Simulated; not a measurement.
# ClGaH6O2Si: the cost of one run

All numbers below are computed with an electronic-structure code (RKS PBE-D4/def2-SVP).

**1. The starting structure**

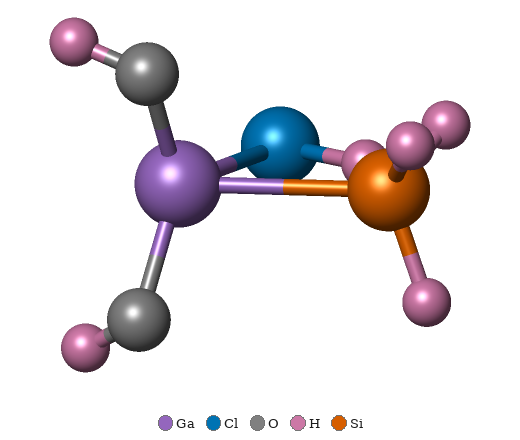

Start, viewed from a chosen angle; gallium purple, chlorine blue, oxygen grey, hydrogen pink, silicon orange.

Coordinates:

```xyz
11

Ga    0.0000    0.0000    0.0000
Cl    0.0000    0.0000    2.5900
O     1.5501    0.0000   -0.8950
H     1.8500   -0.9519   -1.0499
O    -1.5501    0.0000   -0.8950
H    -2.0598   -0.8467   -0.6865
Si    0.1179    2.4930    0.8293
H     0.6941    2.5339    2.1701
H     0.9521    3.2709   -0.0821
H    -1.2271    3.0603    0.8608
H     0.0692    1.4635    2.1071
```

**2. Pulling towards end A**

Springs on the bonds that form and break draw the guess towards this end; the thresholds are loose.

Input file input.yaml:

```yaml
crystal:
  periodic: [false, false, false]
  atoms:
    - { symbol: Ga, position_ang: [0.0, 0.0, 0.0] }
    - { symbol: Cl, position_ang: [0.0, 0.0, 2.59] }
    - { symbol: O, position_ang: [1.5501, 0.0, -0.895] }
    - { symbol: H, position_ang: [1.85, -0.9519, -1.0499] }
    - { symbol: O, position_ang: [-1.5501, 0.0, -0.895] }
    - { symbol: H, position_ang: [-2.0598, -0.8467, -0.6865] }
    - { symbol: Si, position_ang: [0.1179, 2.493, 0.8293] }
    - { symbol: H, position_ang: [0.6941, 2.5339, 2.1701] }
    - { symbol: H, position_ang: [0.9521, 3.2709, -0.0821] }
    - { symbol: H, position_ang: [-1.2271, 3.0603, 0.8608] }
    - { symbol: H, position_ang: [0.0692, 1.4635, 2.1071] }
basis:
  gaussian: { orbitals: def2-SVP }
hamiltonian:
  xc: pbe
  dispersion: d4
relax:
  f_tol: 0.15
  max_steps: 25
  restrain:
    - { distance: [0, 6], at: 3.53, k: 30.0 }
    - { distance: [10, 1], at: 2.57, k: 30.0 }
    - { distance: [0, 1], at: 2.24, k: 30.0 }
    - { distance: [10, 6], at: 1.46, k: 30.0 }
```

Launch:

```console
dft run input.yaml --threads 4 --pin off --max-ram 5120MiB --backend cpu --events-out ev --progress --plain --runs-dir out
```

Q: Estimate wall time and peak memory on 4 threads of Intel Xeon Platinum 8259CL at 2.50GHz (Skylake/Cascade Lake), shared host.

About 24 s, with a peak of 0.21 GiB.
